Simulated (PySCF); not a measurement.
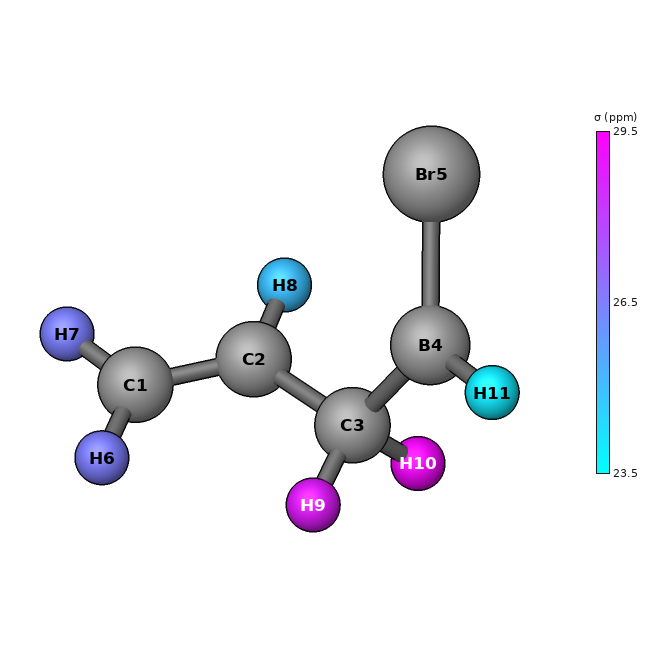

Atoms are coloured by their isotropic NMR shieldings (H only, the others grey). The geometry was computed by an optimisation with GFN2-xTB. No frequency run is at hand to confirm it as a minimum. Method: GIAO PBE0/pcSseg-1 NMR shielding, non-relativistic, gas phase (PySCF 2.14.0).

List the isotropic NMR shieldings of the H atoms.

| atom | σ (ppm) |
| --- | --- |
| H6 | 26.49 |
| H7 | 26.45 |
| H8 | 24.96 |
| H9 | 28.83 |
| H10 | 29.30 |
| H11 | 23.95 |

The geometry is semi-empirical. Around B, Br such bond lengths and angles can be off by a tenth of an ångström or more and by several degrees, and values that hang on the shape move with them.

The PBE0/pcSseg-1 NMR shielding run behind this (11 atoms in its input) took 14 s of wall time on one thread of Intel Xeon Platinum 8488C, with a peak memory of 0.66 GiB. The host was shared, so the time is rough.
